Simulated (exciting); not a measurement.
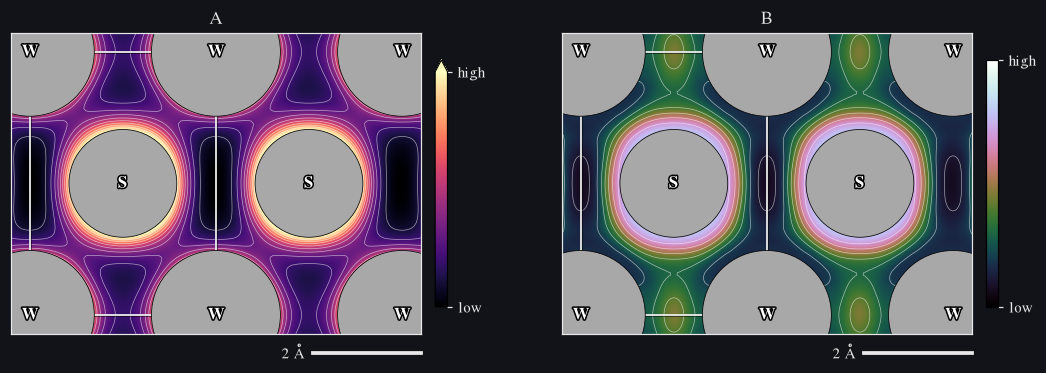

WS: 2 fields on the (011̄) plane of the conventional cell, with unlabelled colour scales. Grey discs cover the atomic cores.

Space group Pm-3m; a cell that goes back to a database of computed crystals (as listed there, or changed since), not necessarily the ambient phase; a generated structure, not necessarily the stable one.

These are results of exciting sodium, Kohn-Sham DFT of a periodic cell, PBEsol, all-electron LAPW+lo, shipped species files, not measurements.

Question: Which field does each panel show? The fields are: electron density and electron localisation function.

Answer: Panel A: electron density. Panel B: electron localisation function. From the grid: W–S (2.98 Å): the density is about 0.22 e/Å³ at the midpoint; the ELF peaks at about 0.80 in the valence shell of S, 0.9 Å from its nucleus, and drops to about 0.15 between the two atoms.

Cost: the PBEsol single point behind this (2 atoms in its input) needed 1.9 min on one thread of Arm Neoverse V2. The command was `OMP_NUM_THREADS=1 exciting_smp`. The host was shared with other jobs.
